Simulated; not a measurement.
# Thickness series of a HfB2/SiC/TaN junction, part 2 of 8

Wanted: T(E), the conductance and its decay constant for HfB2/SiC/TaN. The lower electrode is HfB2 AlB2(0001), the upper one TaN rock salt(111); the barrier is SiC zinc blende(111) (whole bilayers). In the first transport cell, after relaxation, the nearest pair of electrode and barrier is B–Si at 2.95 Å, along the normal, too long for a bond, at the lower face and N–Si at 1.79 Å, along the normal, at the upper one. A gap without bonds adds to the barrier. All share a net of side 3.097 Å, which strains the lower electrode by -1.7 %, the upper one by -0.9 % and the barrier by +0.0 %, against typed lattice constants near PBE's. The first steps treat the bulk electrodes alone.

PBE DFT, plane waves, PAW files (the session's first sound run).

So far: Set-up; Layer spacing of the electrode, 3 atoms, electrode HfB2 AlB2(0001).

## (3) The strained electrode, 6 atoms, electrode TaN rock salt(111)

System of this step: TaN. It takes space group R-3m (No. 166, trigonal). Conventional cell: a = 3.097 Å, b = 3.097 Å, c = 7.704 Å, α = 90.00°, β = 90.00°, γ = 120.00°. Nearest to Ta lie 6 N at 2.20 Å. Nearest to N lie 6 Ta at 2.20 Å. Farther neighbours and most contacts between anions are not listed.

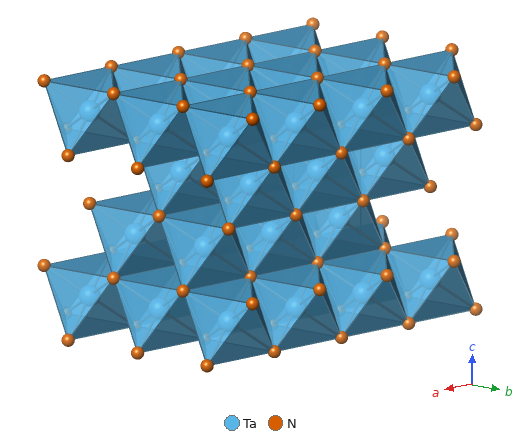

The cell of this step (tantalum blue, nitrogen orange). 3×2×1 cells are drawn. Some periodic images of atoms are drawn too.

The electrode is held to the junction's net and relaxed along the normal; its spacing is used for the ideal lead layers.

The input, input.yaml:

```yaml
crystal:
  lattice:
    - [3.097, 0.0, 0.0]
    - [-1.5485, 2.6820806755, 0.0]
    - [0.0, 0.0, 7.7043809547]
  atoms:
    - { symbol: Ta, position: [0.0, 0.0, 0.0] }
    - { symbol: "N", position: [0.3333333333, 0.6666666667, 0.1666666667] }
    - { symbol: Ta, position: [0.6666666667, 0.3333333333, 0.3333333333] }
    - { symbol: "N", position: [0.0, 0.0, 0.5] }
    - { symbol: Ta, position: [0.3333333333, 0.6666666667, 0.6666666667] }
    - { symbol: "N", position: [0.6666666667, 0.3333333333, 0.8333333333] }
kpoints:
  mp_grid: { grid: [12, 12, 4] }
scf:
  occupations: { method: fermi_dirac, width: 0.1 }
  max_iter: 150
hamiltonian:
  xc: pbe
relax:
  f_tol: 0.01
  max_steps: 40
  cell: { fix: [a, b, angles] }
```

The run is started by

```sh
$ dft run input.yaml --threads 4 --pin off --max-ram 10240MiB --backend cpu --events-out ev --progress --plain --runs-dir out
```

Numbers of over 12 decimals in the logs are rounded to 6 here.

Output:

```text
[...]
Crystal: 6 atoms, lattice volume = 63.996 Å³
Basis set: ecut = 420 eV, 1225 PW (Γ), exchange–correlation on 48×48×108 points (8 copies of the dense FFT grid, shifted against one another)
Bands: 33, of which v1, the nominal top of the filled ones, is band 27 counted from 1 (26 counted from 0)
Symmetry: 36 space group operations
[...]
k-points: 69 of 576
[...]
SCF iter   1: F=—  HF=-30953.782559 eV  |F-HF|=—  |Δ(HF+E_count)|=         —  Δρ=1.88e-3  dr2=1.28e-3  ethr=1.77e-3  ⟨swp⟩=5.4  Hψ=20097  notcnv=0  defer=14
automatic band count: the SCF goes on with 39 bands, as 33 were too few: the levels above may hold too much charge
[...]
SCF iter   2: F=—  HF=-30953.782497 eV  |F-HF|=—  |Δ(HF+E_count)|=   6.17e-5  Δρ=9.86e-4  dr2=2.60e-4  ethr=2.36e-6  ⟨swp⟩=2.0  Hψ=5083  notcnv=0  defer=14
[...]
SCF iter   6: F=-30953.782885 eV  HF=-30953.782885 eV  |F-HF|=6.55e-11  |Δ(HF+E_count)|=   8.76e-9  Δρ=1.17e-6  dr2=4.10e-10  ethr=2.31e-11  ⟨swp⟩=2.0  Hψ=7812  notcnv=0
SCF 1 converged in 6 iterations: F = -30953.782885 eV  dr2 = 4.10e-10
[...]
relax step   1: F+E_penalty+E_count = -30953.78288458 eV  Δ(F+E_penalty+E_count) = +0.000e0 eV  max|allowed force component| = 9.557e-27 eV/Å  Δτ_max = 0.0000 Å  P = +3.467 GPa  Ω = 63.996 Å³  fix = [a, b, alpha, beta, gamma]  reactions: a +4.412, b +4.412 GPa  (6 SCF iters, dr2 threshold 1.00e-7 eV, accepted)
Crystal: 6 atoms, lattice volume = 64.304 Å³
Basis set: ecut = 420 eV, 1249 PW (Γ), exchange–correlation on 48×48×108 points (8 copies of the dense FFT grid, shifted against one another)
Bands: 39, of which v1, the nominal top of the filled ones, is band 27 counted from 1 (26 counted from 0)
[...]
SCF iter   6: F=-30953.783005 eV  HF=-30953.783005 eV  |F-HF|=2.55e-11  |Δ(HF+E_count)|=  3.86e-10  Δρ=3.17e-7  dr2=4.88e-11  ethr=9.68e-12  ⟨swp⟩=1.2  Hψ=6852  notcnv=0
SCF 2 converged in 6 iterations: F = -30953.783005 eV  dr2 = 4.88e-11
relax step   2: F+E_penalty+E_count = -30953.78300491 eV  Δ(F+E_penalty+E_count) = -1.203e-4 eV  max|allowed force component| = 5.550e-26 eV/Å  Δτ_max = 0.0000 Å  P = +1.822 GPa  Ω = 64.304 Å³  energy of the carried Pulay correction = -9.626e-4 eV  fix = [a, b, alpha, beta, gamma]  reactions: a +2.953, b +2.953 GPa  (6 SCF iters, dr2 threshold 6.00e-7 eV, accepted)
Crystal: 6 atoms, lattice volume = 64.237 Å³
[...]
SCF iter   6: F=-30953.783308 eV  HF=-30953.783308 eV  |F-HF|=7.28e-12  |Δ(HF+E_count)|=  1.46e-11  Δρ=6.49e-8  dr2=1.71e-12  ethr=1.00e-12  ⟨swp⟩=1.0  Hψ=5909  notcnv=0
SCF 3 converged in 6 iterations: F = -30953.783308 eV  dr2 = 1.71e-12
relax step   3: F+E_penalty+E_count = -30953.78330826 eV  Δ(F+E_penalty+E_count) = -3.034e-4 eV  max|allowed force component| = 6.809e-27 eV/Å  Δτ_max = 0.0000 Å  P = +2.177 GPa  Ω = 64.237 Å³  energy of the carried Pulay correction = -7.531e-4 eV  fix = [a, b, alpha, beta, gamma]  reactions: a +3.269, b +3.269 GPa  (6 SCF iters, dr2 threshold 4.84e-7 eV, accepted)
[...]
SCF iter   8: F=-30953.784062 eV  HF=-30953.784062 eV  |F-HF|=7.28e-12  |Δ(HF+E_count)|=  3.64e-12  Δρ=2.20e-10  dr2=1.67e-17  ethr=1.00e-12  ⟨swp⟩=1.2  Hψ=5675  notcnv=0
SCF 4 converged in 8 iterations: F = -30953.784062 eV  dr2 = 1.67e-17
relax step   4: F+E_penalty+E_count = -30953.78406187 eV  Δ(F+E_penalty+E_count) = -7.536e-4 eV  max|allowed force component| = 5.958e-28 eV/Å  Δτ_max = 0.0000 Å  P = +2.196 GPa  Ω = 64.237 Å³  fix = [a, b, alpha, beta, gamma]  reactions: a +3.280, b +3.280 GPa  stress off target by 2.81e-2 GPa on what of the cell is left free  SCF on the basis re-selected at this cell (its energy is not comparable with the rows above)  (8 SCF iters)
basis re-selected at this cell: Δ(F+E_penalty+E_count) = -7.536e-4 eV, ΔP = +0.019 GPa vs the last step (what re-selecting the basis moved, of the pressure what is left beyond the Pulay correction that the steps carried, after the strain that the cell walked since its last selection, with what the two solves' SCF thresholds leave and, on support functions, any second-order correction that the steps lacked; it is no m [...]
SCF converged after 8 iterations
Free energy (F): -30953.784062 eV
[...]
Internal energy: -30953.700516 eV  (E = F + TS)
E sigma→0 (E₀):  -30953.742289 eV
Entropy (-TS):   -0.083546 eV (-13.924 meV/atom)
Fermi energy:    21.525876 eV
[...]
--- Stress (GPa, compression-positive) ---
        3.279870       0.000000       0.000000
        0.000000       3.279870       0.000000
        0.000000       0.000000       0.028076
  P = ⅓ Tr σ = 2.1959 GPa (21.959 kbar)
--- Relaxed structure (3 steps of the walk, 3 accepted, 1 SCFs on fresh bases) ---
[...]
cell:  # Å, volume = 64.2370 Å³
    - [3.097000, 0, 0]
    - [-1.548500, 2.682081, 0]
    - [0, 0, 7.733429]
  atoms:
    - { symbol: Ta, position: [0, 0, 0] }
    - { symbol: N, position: [0.333333, 0.666667, 0.166667] }
    - { symbol: Ta, position: [0.666667, 0.333333, 0.333333] }
    - { symbol: N, position: [0, 0, 0.500000] }
    - { symbol: Ta, position: [0.333333, 0.666667, 0.666667] }
    - { symbol: N, position: [0.666667, 0.333333, 0.833333] }
```

It took 6.5 s on 4 threads of Arm Neoverse V2, shared host; peak memory 0.47 GiB; 24 s of CPU time.

Relaxation path:

| step | energy less that of the first step (eV) | largest force component (eV/Å) | pressure (GPa) | volume (Å³) |
| --- | --- | --- | --- | --- |
| 1 | 0.0000 | 0.0000 | 3.47 | 64.00 |
| 2 | -0.0001 | 0.0000 | 1.82 | 64.30 |
| 3 | -0.0004 | 0.0000 | 2.18 | 64.24 |
| 4* | -0.0012 | 0.0000 | 2.20 | 64.24 |

Relaxation steps marked * repeat the geometry before them on a plane-wave basis chosen anew for their cell, so energy and pressure can jump there.

The run keeps the 36 symmetry operations that it works with, so distortions that break them were not tested.

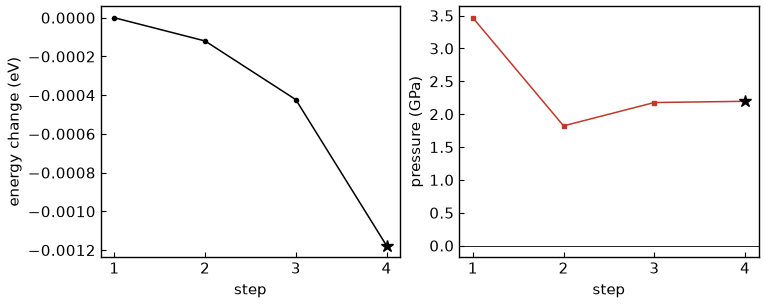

Energy and pressure along the relaxation. Stars mark steps on a basis chosen anew.

| conventional cell, symmetrised | before | after | change |
| --- | --- | --- | --- |
| a (Å) | 3.097 | 3.097 | -0.0 % |
| b (Å) | 3.097 | 3.097 | -0.0 % |
| c (Å) | 7.704 | 7.733 | +0.4 % |
| volume (Å³/atom) | 10.67 | 10.71 | +0.4 % |

Final coordinates:

```xyz
6
Lattice="3.0970 0.0000 0.0000 -1.5485 2.6821 0.0000 0.0000 0.0000 7.7334" Properties=species:S:1:pos:R:3 pbc="T T T"
Ta    0.0000    0.0000    0.0000
N     0.0000    1.7881    1.2889
Ta    1.5485    0.8940    2.5778
N     0.0000    0.0000    3.8667
Ta    0.0000    1.7881    5.1556
N     1.5485    0.8940    6.4445
```

This step gave:

* free energy: -30953.7841 eV
* Fermi energy: 21.53 eV
* pressure: 2.196 GPa

The cell grew by 0.4 % in volume.

[end of part 2 of 8]

[Logs are printed without paths, hosts, clocks, repeated set-up lines and the standing remarks that a program may print on its own settings, such as how far it seeks lower states.]

[Hosts, paths, dates, database ids (printed as entryN), source tags and the programs' standing remarks are cut or masked in the printed files.]
